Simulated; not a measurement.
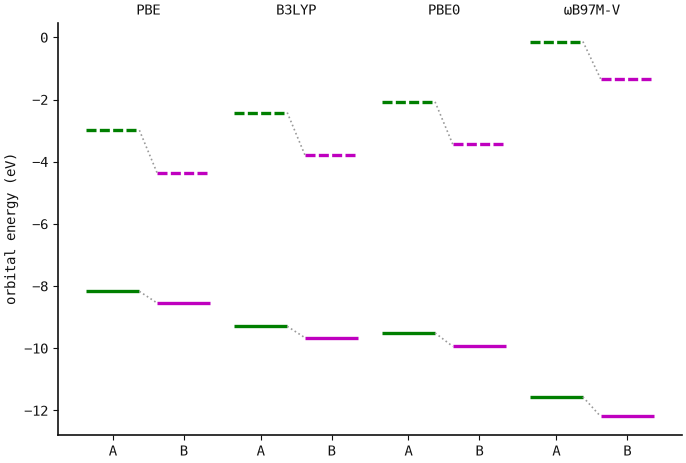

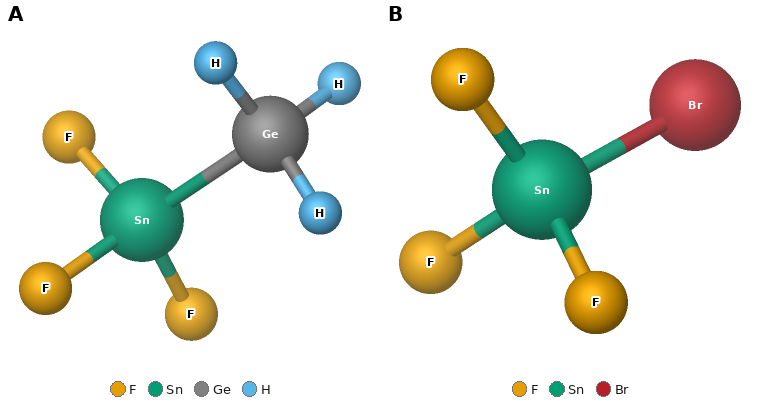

One change: A, SnGeH₃F₃ (SMILES [F][Sn]([F])([F])[GeH3]), becomes B, SnBrF₃ (SMILES [F][Sn]([F])([F])[Br]). GeH₃ on Sn is replaced by Br. HOMO (solid) and LUMO (dashed) computed in def2-TZVPP at PBE0-D4/def2-TZVP geometries, both minima by their frequencies, gas phase.

Question: What does the change do to HOMO and LUMO?

Answer: PBE: the HOMO falls by 0.37 eV, the LUMO falls by 1.37 eV, and the separation goes from 5.18 to 4.18 eV. B3LYP: the HOMO falls by 0.37 eV, the LUMO falls by 1.37 eV, and the separation goes from 6.88 to 5.87 eV. PBE0: the HOMO falls by 0.44 eV, the LUMO falls by 1.37 eV, and the separation goes from 7.43 to 6.50 eV. ωB97M-V: the HOMO falls by 0.63 eV, the LUMO falls by 1.20 eV, and the separation goes from 11.43 to 10.86 eV.

Question: Do the functionals agree on the effect?

Answer: They agree on the direction for both levels; the HOMO shift lies between −0.63 and −0.37 eV and the LUMO shift between −1.37 and −1.20 eV, while the separations themselves differ by up to 6.7 eV between functionals.

Caveats: core potentials past krypton; spin-orbit coupling is left out, and with Sn it can shift these values.
